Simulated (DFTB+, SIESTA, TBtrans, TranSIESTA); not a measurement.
# CO in line between two Ag chains (relaxed at zero bias, lead layers held): electron transport, part 3 of 5

Which level of theory is enough for the transmission of CO in line between two Ag chains (relaxed at zero bias, lead layers held)? The current runs along the third cell vector; the first and last atoms are layers of the leads.

SIESTA 5.4.2, TranSIESTA 5.4.2, TBtrans 5.4.2, DFTB+ 25.1 with libNEGF and DFTB+ 25.1; PBE, numerical atomic orbitals (DZP), PseudoDojo norm-conserving files converted to PSML; other levels are named step by step (the session's first sound run).

So far, transmission at the Fermi level: step 5 (transmission at zero bias, case PBE, DZP) 0.0190. Also open channels of the lead: step 5 1.000.

## 6. The open system under bias

This step: PBE, numerical atomic orbitals (DZP), PseudoDojo norm-conserving files converted to PSML; open system by non-equilibrium Green functions (TranSIESTA 5.4.2).

The lower lead's level is set to +0.25 eV and the upper one's to -0.25 eV. The run starts from the density of the voltage before, since a large jump in bias often fails to converge.

DEV.fdf

```
SystemLabel DEV
NumberOfAtoms 12
NumberOfSpecies 3
%block ChemicalSpeciesLabel
  1 47 Ag
  2 6 C
  3 8 O
%endblock ChemicalSpeciesLabel
LatticeConstant 1.0 Ang
%block LatticeVectors
  9.000000 0.000000 0.000000
  0.000000 9.000000 0.000000
  0.000000 0.000000 28.818300
%endblock LatticeVectors
AtomicCoordinatesFormat Ang
%block AtomicCoordinatesAndAtomicSpecies
  4.500000 4.500000 1.330000 1
  4.500000 4.500000 3.990000 1
  4.500000 4.500000 6.650000 1
  4.500000 4.500000 9.198511 1
  4.500000 4.500000 11.694318 1
  4.500000 4.500000 13.684127 2
  4.500000 4.500000 14.846289 3
  4.500000 4.500000 17.143067 1
  4.500000 4.500000 19.626366 1
  4.500000 4.500000 22.168300 1
  4.500000 4.500000 24.828300 1
  4.500000 4.500000 27.488300 1
%endblock AtomicCoordinatesAndAtomicSpecies
XC.Functional GGA
XC.Authors PBE
PAO.BasisSize DZP
PAO.EnergyShift 0.01 Ry
PAO.SplitNorm 0.15
Mesh.Cutoff 300 Ry
ElectronicTemperature 300 K
Spin non-polarized
MaxSCFIterations 120
SCF.MustConverge true
SCF.DM.Tolerance 0.002
SCF.H.Tolerance 0.03 eV
TS.SCF.DM.Tolerance 0.0001
TS.SCF.H.Tolerance 3.675e-04 Ry
SCF.Mixer.Method Pulay
SCF.Mixer.Weight 0.1
SCF.Mixer.History 4
WriteMullikenPop 1
%block kgrid.MonkhorstPack
  1 0 0 0.0
  0 1 0 0.0
  0 0 6 0.0
%endblock kgrid.MonkhorstPack
%block TS.Elecs
  Left
  Right
%endblock TS.Elecs
%block TS.Elec.Left
  HS ELEC.TSHS
  DM-init bulk
  chemical-potential Left
  semi-inf-direction -A3
  electrode-position 1
  bulk true
  Eta 0.0001 eV
  Out-of-core true
  tbt.Out-of-core false
%endblock TS.Elec.Left
%block TS.Elec.Right
  HS ELEC.TSHS
  DM-init bulk
  chemical-potential Right
  semi-inf-direction +A3
  electrode-position end -1
  bulk true
  Eta 0.0001 eV
  Out-of-core true
  tbt.Out-of-core false
%endblock TS.Elec.Right
%block TS.ChemPots
  Left
  Right
%endblock TS.ChemPots
%block TS.ChemPot.Left
  mu V/2
  contour.eq
    begin
      C-Left
      T-Left
    end
%endblock TS.ChemPot.Left
%block TS.Contour.C-Left
  part circle
  from -110.0 eV + V/2 to -10 kT + V/2
  points 40
  method g-legendre
%endblock TS.Contour.C-Left
%block TS.Contour.T-Left
  part tail
  from prev to inf
  points 10
  method g-fermi
%endblock TS.Contour.T-Left
%block TS.ChemPot.Right
  mu -V/2
  contour.eq
    begin
      C-Right
      T-Right
    end
%endblock TS.ChemPot.Right
%block TS.Contour.C-Right
  part circle
  from -110.0 eV - V/2 to -10 kT - V/2
  points 40
  method g-legendre
%endblock TS.Contour.C-Right
%block TS.Contour.T-Right
  part tail
  from prev to inf
  points 10
  method g-fermi
%endblock TS.Contour.T-Right
TS.Elecs.Neglect.Principal true
TS.Contours.Eq.Pole 2.5 eV
%block TS.Contours.nEq
  neq
%endblock TS.Contours.nEq
%block TS.Contour.nEq.neq
  part line
  from -|V|/2 - 5 kT to |V|/2 + 5 kT
  delta 0.02 eV
  method mid-rule
%endblock TS.Contour.nEq.neq
SaveElectrostaticPotential true
DM.UseSaveDM true
SolutionMethod transiesta
TS.Voltage 0.5 eV
TS.SCF.dQ.Converge false
TS.Contours.nEq.Eta 0.005 eV
```

Run with:

```
$ OMP_NUM_THREADS=1 mpirun -n 2 siesta DEV.fdf > dzp.scf0.5.out
```

Output:

```text
[set-up: chosen lines alone; mixer, timer, moment and ruler lines and repeats of a warning are left out throughout]
                           *  WELCOME TO SIESTA  *
reinit: Reading from file DEV.fdf
reinit: System Label: DEV
Semicore shell(s) with  8 electrons included in the valence for Ag
# WARNING: This information might be incomplete!
siesta: System type = chain
initatomlists: Number of atoms, orbitals, and projectors:     12   216   201
redata: Spin configuration                          = none
redata: Mesh Cutoff                                 =   300.0000 Ry
redata: Max. number of SCF Iter                     =      120
Total number of electrons:   200.000000
siesta: k-grid: Number of k-points = 4
ts: Voltage                                         =    0.5000 Volts
ts: Electronic temperature                          =  300.000000 K
ts: Solution method                                 =    BTD
ts:           >> Electrodes <<
ts: >> Left
ts:   Semi-infinite direction for electrode         = negative wrt. E3
ts:   Chemical shift                                =    0.250000 eV
ts:   Electronic temperature                        =  300.000000 K
ts:   Bulk H, S in electrode region                 =    T
ts: >> Right
ts:   Semi-infinite direction for electrode         = positive wrt. E3
ts:   Chemical shift                                =   -0.250000 eV
ts:   Electronic temperature                        =  300.000000 K
ts:   Bulk H, S in electrode region                 =    T
ts:            >> Residual contour <<
ts:    Number of poles                              =   16
ts:    Number of poles                              =   16
ts:          >> Equilibrium contour <<
ts:         >> non-Equilibrium contour <<
 Left principal cell is perfect!
 Right principal cell is perfect!
Attempting to read DM, EDM from TSDE file... Succeeded...
                     *  WELCOME TO TRANSIESTA  *
InitMesh: MESH = 96 x 96 x 320 = 2949120
InitMesh: Mesh cutoff (required, used) =   300.000   314.456 Ry
[...]
transiesta: Charge distribution, target =    200.00000
Total charge                  [Q]  :    199.97217
Device                        [D]  :     85.74667
Left                          [E1] :    56.64804
Left                 / device [C1] :     0.28647
Right                         [E2] :    56.64804
Right                / device [C2] :     0.29099
Other                         [O]  :      0.35196
Excess charge                [dQ]  : -2.78328E-02
ts-q:         D        E1        C1        E2        C2         dQ
ts-q:    87.341    56.648     0.300    56.648     0.283  0.157E+01
[...]
iscf     Eharris(eV)        E_KS(eV)     FreeEng(eV)     dDmax    Ef(eV) dHmax(eV)
ts-scf:    1   -51122.176376   -51148.021127   -51148.021127  0.518231 -4.267397 23.896491
ts-q:    83.878    56.648     0.339    56.648     0.335 -0.180E+01
ts-scf:    2   -51091.562471   -51140.250489   -51140.250489  0.597051 -4.267397 12.877333
ts-q:    85.372    56.648     0.298    56.648     0.302 -0.380E+00
ts-scf:    3   -51163.440882   -51152.410562   -51152.410562  0.434738 -4.267397  5.927697
ts-q:    85.475    56.648     0.291    56.648     0.295 -0.290E+00
ts-scf:    4   -51153.889561   -51153.120028   -51153.120028  0.056067 -4.267397  4.586575
ts-q:    85.557    56.648     0.288    56.648     0.290 -0.217E+00
ts-scf:    5   -51154.295799   -51153.689661   -51153.689661  0.051530 -4.267397  3.308861
ts-q:    85.771    56.648     0.286    56.648     0.285 -0.901E-02
ts-scf:    6   -51156.176277   -51155.009764   -51155.009764  0.120356 -4.267397  0.574106
ts-q:    85.676    56.648     0.287    56.648     0.289 -0.100E+00
ts-scf:    7   -51154.054953   -51154.585523   -51154.585523  0.048043 -4.267397  1.316247
ts-q:    85.787    56.648     0.289    56.648     0.290  0.144E-01
ts-scf:    8   -51155.789415   -51155.200789   -51155.200789  0.037111 -4.267397  0.580392
ts-q:    85.697    56.648     0.288    56.648     0.290 -0.769E-01
ts-scf:    9   -51154.219860   -51154.748430   -51154.748430  0.022618 -4.267397  0.860615
ts-q:    85.735    56.648     0.288    56.648     0.290 -0.383E-01
ts-scf:   10   -51155.181974   -51154.961149   -51154.961149  0.015996 -4.267397  0.201378
ts-q:    85.757    56.648     0.288    56.648     0.290 -0.163E-01
ts-scf:   11   -51155.134795   -51155.045693   -51155.045693  0.005618 -4.267397  0.144502
ts-q:    85.723    56.648     0.288    56.648     0.290 -0.511E-01
ts-scf:   12   -51154.644170   -51154.854288   -51154.854288  0.008021 -4.267397  0.392115
ts-q:    85.745    56.648     0.288    56.648     0.290 -0.298E-01
ts-scf:   13   -51155.022781   -51154.935926   -51154.935926  0.005102 -4.267397  0.053058
ts-q:    85.746    56.648     0.288    56.648     0.290 -0.288E-01
ts-scf:   14   -51154.937170   -51154.936378   -51154.936378  0.000315 -4.267397  0.037363
ts-q:    85.749    56.648     0.288    56.648     0.290 -0.258E-01
ts-scf:   15   -51154.950581   -51154.943021   -51154.943021  0.000808 -4.267397  0.006465
ts-q:    85.749    56.648     0.288    56.648     0.290 -0.260E-01
ts-scf:   16   -51154.943221   -51154.943151   -51154.943151  0.000072 -4.267397  0.003192
SCF Convergence by DM+H criterion
max |DM_out - DM_in|         :     0.0000721440
max |H_out - H_in|      (eV) :     0.0031915132
     Q(TS) - Q(dev)          :    -0.0260403836
SCF cycle converged after 16 iterations
[...]
siesta: E_KS(eV) =           -42760.6844
[...]
Max    1.835208    constrained
[...]
Max    1.835208    constrained
[...]
transiesta: Charge distribution, target =    200.00000
Total charge                  [Q]  :    199.97396
Device                        [D]  :     85.74854
Left                          [E1] :    56.64804
Left                 / device [C1] :     0.28763
Right                         [E2] :    56.64804
Right                / device [C2] :     0.28975
Other                         [O]  :      0.35196
Excess charge                [dQ]  : -2.60404E-02
[...]
siesta: Final energy (eV):
siesta:  Band Struct. =   -6280.536449
siesta:       Kinetic =   14918.746375
siesta:       Hartree =   32390.142767
siesta:         Edftu =       0.000000
siesta:       Eso     =       0.000000
siesta:    Ext. field =       0.000000
siesta:         Exch. =   -6126.089171
siesta:         Corr. =    -346.810889
siesta:     Bulk bias =       0.000000
siesta:   Exch.-corr. =   -6472.900060
siesta:  Ion-electron =  -80517.543360
siesta:       Ion-ion =   -3079.130090
siesta:       Ekinion =       0.000000
siesta: D3 dispersion =       0.000000
siesta:         Total =  -42760.684368
ts:         E-dN  =       1.795968
ts:     Band Stru =   -2650.563037
ts:       Kinetic =    6198.882192
ts:      Ion-elec =  -80191.937960
ts:         Total =  -51154.943151
siesta:         Fermi =      -4.267397
siesta: Atomic forces (eV/Ang):
siesta:      1    0.000000    0.000000   -0.110230
siesta:      2   -0.000000    0.000000    0.345290
siesta:      3   -0.000000   -0.000000    0.815507
siesta:      4   -0.000000   -0.000000   -1.835208
siesta:      5   -0.000000    0.000000   -0.015288
siesta:      6   -0.000000    0.000000   -0.107283
siesta:      7    0.000000    0.000000    0.067417
siesta:      8   -0.000000   -0.000000   -0.037273
siesta:      9    0.000000    0.000000    1.801153
siesta:     10    0.000000    0.000000   -0.612875
siesta:     11   -0.000000   -0.000000   -0.298453
siesta:     12   -0.000000   -0.000000   -0.105506
siesta: ----------------------------------------
siesta:    Tot    0.000000    0.000000   -0.092750
[...]
WARNING: BASIS_ENTHALPY and BASIS_HARRIS_ENTHALPY files are deprecated. They will be removed in future releases.
[...]
Mulliken Atomic Populations:
Atom #   charge [q] valence [e]  Species
     1     0.000000   19.000000  Ag
     2    -0.002554   19.002554  Ag
     3     0.034716   18.965284  Ag
     4    -0.100880   19.100880  Ag
     5    -0.018291   19.018291  Ag
     6    -0.146674    4.146674  C
     7     0.297424    5.702576  O
     8     0.032656   18.967344  Ag
     9    -0.101461   19.101461  Ag
    10     0.033523   18.966477  Ag
    11    -0.002418   19.002418  Ag
    12    -0.000000   19.000000  Ag
--------------------
 Total     0.026040
[...]
dhscf: Vacuum level (max, mean) =    0.302945   -0.226540 eV
[...]
Job completed
Job completed
```

Run time: 40 s. Hardware: 2 MPI ranks of Intel Xeon Platinum 8259CL at 2.50GHz (Skylake/Cascade Lake), shared host; peak memory 0.77 GiB.

Numbers from this step:

```
excess charge of the open region : -0.026 e
```

Electrostatic, mean over the points within 1.5 Å of the atoms' projections. Potential energy less that at 0 V, bias 0.5 V against z:

| z (Å) | potential energy less that at 0 V, bias 0.5 V (eV) |
| --- | --- |
| 0 | 0.250 |
| 2 | 0.239 |
| 4 | 0.230 |
| 6 | 0.230 |
| 8 | 0.218 |
| 10 | 0.223 |
| 12 | 0.181 |
| 14 | 0.121 |
| 16 | -0.0952 |
| 18 | -0.229 |
| 20 | -0.185 |
| 22 | -0.233 |
| 24 | -0.227 |
| 26 | -0.236 |
| 28 | -0.247 |

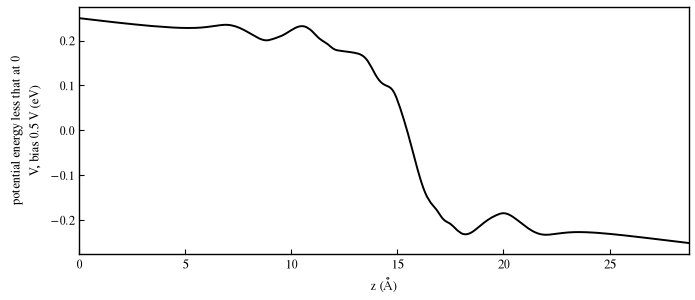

Potential energy less that at 0 V, bias 0.5 V against z.

The open region is not held to a fixed charge; it ends 0.026 electron under neutrality, which is small.

## 7. Transmission and current under bias, case PBE, DZP, bias 0.5 V

This step: PBE, numerical atomic orbitals (DZP), PseudoDojo norm-conserving files converted to PSML; open system by non-equilibrium Green functions (TBtrans 5.4.2).

The transmission is formed anew from the Hamiltonian under bias, and the current is its integral weighted by the difference of the leads' Fermi functions.

TBT.fdf

```
TS.Voltage 0.5 eV
%block TBT.k
  1 0 0 0.0
  0 1 0 0.0
  0 0 1 0.0
%endblock TBT.k
%block TBT.Contour.line
  from -2.0125 eV to 2.0125 eV
  delta 0.025 eV
  method mid-rule
%endblock TBT.Contour.line
TBT.T.Bulk true
TBT.DOS.Gf true
TBT.T.Eig 3
TBT.Elecs.Eta 0.0001 eV
TBT.DOS.A true
TBT.Current.Orb true
%include DEV.fdf
```

Run with:

```
$ OMP_NUM_THREADS=1 mpirun -n 2 tbtrans TBT.fdf > dzp.tbt0.5.out
```

Output:

```text
[set-up: chosen lines alone; mixer, timer, moment and ruler lines and repeats of a warning are left out throughout]
                           *  WELCOME TO TBtrans  *
reinit: Reading from file TBT.fdf
reinit: System Label: DEV
tbt: Number of transport k-points = 1
tbt: Electronic temperature (reference)             =  300.0000 K
tbt: Voltage                                        =    0.5000 Volts
tbt:           >> Electrodes <<
tbt: >> Left
tbt:   Chemical shift                               =    0.250000 eV
tbt:   Electronic temperature                       =  300.000000 K
tbt:   Electrode self-energy imaginary Eta          =  0.1000E-03 eV
tbt: >> Right
tbt:   Chemical shift                               =   -0.250000 eV
tbt:   Electronic temperature                       =  300.000000 K
tbt:   Electrode self-energy imaginary Eta          =  0.1000E-03 eV
ts:              >> TBtrans contour <<
 Left principal cell is perfect!
 Right principal cell is perfect!
Region (6): [A]-device
  [ 4 -- 9 ]
  [ 1 -- 3 ]
  [ 4 -- 5 ]
  [ 10 -- 12 ]
  [ 8 -- 9 ]
Region (4): [TRI] device region
tbt: [memory] sum of electrode and sparse: 769.258 kB
tbt: Estimated file size of DEV.TBT.nc: 4.286 MB
[...]
Currents (ensure entire Fermi function window):
Left -> Right, V [V] / I [A]: 0.500000     V / 0.374452E-06 A
Left -> Right, V [V] / P [W]: 0.500000     V / -.964952E-07 W
```

Run time: 2.7 s. Hardware: 2 MPI ranks; peak memory 0.19 GiB.

This step gave:

```
transmission at the Fermi level : 0.01899
current                         : 7.49e-7 A, both spins
```

One spin; bias 0.5 V; set to 0 where a lead has no channel. Transmission against energy, zero at the mean Fermi level:

```csv
energy (eV),transmission
-2.0000,0.0188
-1.7500,3.5e-5
-1.5000,0
-1.2500,6.4e-4
-1.0000,0
-0.8500,0.213
-0.7500,0.0602
-0.5000,0.0289
-0.2500,0.0216
0.0000,0.0190
0.2500,0.0183
0.5000,0.0185
0.7500,0.0194
1.0000,0.0208
1.2500,0.0223
1.5000,0.0239
1.7500,0.0255
2.0000,0.0267
```

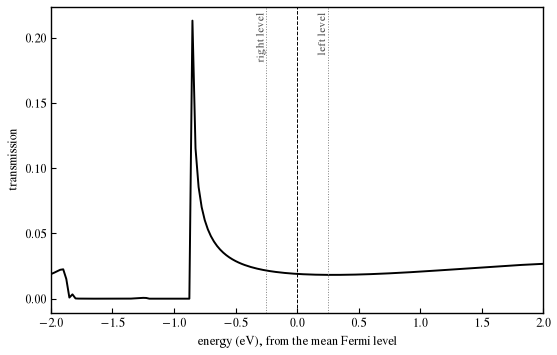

Transmission against energy.

The current is 0.749 μA for both spins, so I/V is 0.0193 G0. TBtrans prints one spin, half of that. By hand: Landauer's sum over the window from -0.25 to 0.25 eV: T at five even points is 0.0216, 0.0200, 0.0190, 0.0185, 0.0183, Simpson's rule gives a mean of 0.0193, and I ≈ 77.48 µS × 0.0193 × 0.5 V = 0.748 μA, with sharp Fermi edges.

## 8. The open system under bias

This step: PBE, numerical atomic orbitals (DZP), PseudoDojo norm-conserving files converted to PSML; open system by non-equilibrium Green functions (TranSIESTA 5.4.2).

The bias moves on to 1 V from the last converged density.

Changes to DEV.fdf since step 6:

```diff
@@ -136,3 +136,3 @@
 SolutionMethod transiesta
-TS.Voltage 0.5 eV
+TS.Voltage 1.0 eV
 TS.SCF.dQ.Converge false
```

Run with:

```
$ OMP_NUM_THREADS=1 mpirun -n 2 siesta DEV.fdf > dzp.scf1.out
```

Output:

```text
[set-up: chosen lines alone; mixer, timer, moment and ruler lines and repeats of a warning are left out throughout]
                           *  WELCOME TO SIESTA  *
reinit: Reading from file DEV.fdf
reinit: System Label: DEV
Semicore shell(s) with  8 electrons included in the valence for Ag
# WARNING: This information might be incomplete!
siesta: System type = chain
initatomlists: Number of atoms, orbitals, and projectors:     12   216   201
redata: Spin configuration                          = none
redata: Mesh Cutoff                                 =   300.0000 Ry
redata: Max. number of SCF Iter                     =      120
Total number of electrons:   200.000000
siesta: k-grid: Number of k-points = 4
ts: Voltage                                         =    1.0000 Volts
ts: Electronic temperature                          =  300.000000 K
ts: Solution method                                 =    BTD
ts:           >> Electrodes <<
ts: >> Left
ts:   Semi-infinite direction for electrode         = negative wrt. E3
ts:   Chemical shift                                =    0.500000 eV
ts:   Electronic temperature                        =  300.000000 K
ts:   Bulk H, S in electrode region                 =    T
ts: >> Right
ts:   Semi-infinite direction for electrode         = positive wrt. E3
ts:   Chemical shift                                =   -0.500000 eV
ts:   Electronic temperature                        =  300.000000 K
ts:   Bulk H, S in electrode region                 =    T
ts:            >> Residual contour <<
ts:    Number of poles                              =   16
ts:    Number of poles                              =   16
ts:          >> Equilibrium contour <<
ts:         >> non-Equilibrium contour <<
 Left principal cell is perfect!
 Right principal cell is perfect!
Attempting to read DM, EDM from TSDE file... Succeeded...
                     *  WELCOME TO TRANSIESTA  *
InitMesh: MESH = 96 x 96 x 320 = 2949120
InitMesh: Mesh cutoff (required, used) =   300.000   314.456 Ry
[...]
transiesta: Charge distribution, target =    200.00000
Total charge                  [Q]  :    199.97417
Device                        [D]  :     85.74876
Left                          [E1] :    56.64804
Left                 / device [C1] :     0.28763
Right                         [E2] :    56.64804
Right                / device [C2] :     0.28973
Other                         [O]  :      0.35196
Excess charge                [dQ]  : -2.58331E-02
ts-q:         D        E1        C1        E2        C2         dQ
ts-q:    89.555    56.648     0.302    56.648     0.286  0.379E+01
[...]
iscf     Eharris(eV)        E_KS(eV)     FreeEng(eV)     dDmax    Ef(eV) dHmax(eV)
ts-scf:    1   -50932.437518   -51097.543493   -51097.543493  1.238267 -4.267397 56.695273
ts-q:    81.027    56.648     0.101    56.648     0.168 -0.506E+01
ts-scf:    2   -50845.861576   -51092.687738   -51092.687738  1.322149 -4.267397 30.300392
[... further lines left out ...]
ts-scf:  118   -50924.033877   -51096.542068   -51096.542068  1.260245 -4.267397 57.453883
ts-q:    85.649    56.648     0.288    56.648     0.290 -0.125E+00
ts-scf:  119   -51134.876541   -51154.430080   -51154.430080  1.260212 -4.267397  1.590581
ts-q:    85.649    56.648     0.288    56.648     0.290 -0.125E+00
ts-scf:  120   -51154.433637   -51154.431755   -51154.431755  0.000165 -4.267397  1.584269
SCF_NOT_CONV: SCF did not converge in maximum number of steps (required).
[...]
Stopping Program from Node:    1
```

It took 3.6 min on 2 MPI ranks; peak memory 0.77 GiB.

The run stopped without converging, so none of its numbers is a property of the system.

Under bias the cycle did not settle; smaller steps in voltage or gentler mixing are the usual cure. The sweep ends here.

(Part 3 of 5 ends here.)

[Logs are printed without paths, hosts, clocks, repeated set-up lines and the standing remarks that a program may print on its own settings, such as how far it seeks lower states.]

[Hosts, paths, dates, database ids (printed as entryN), source tags and the programs' standing remarks are cut or masked in the printed files.]

[The hand estimate by Mott's formula is printed only where it lies within 25 % of the full integral.]
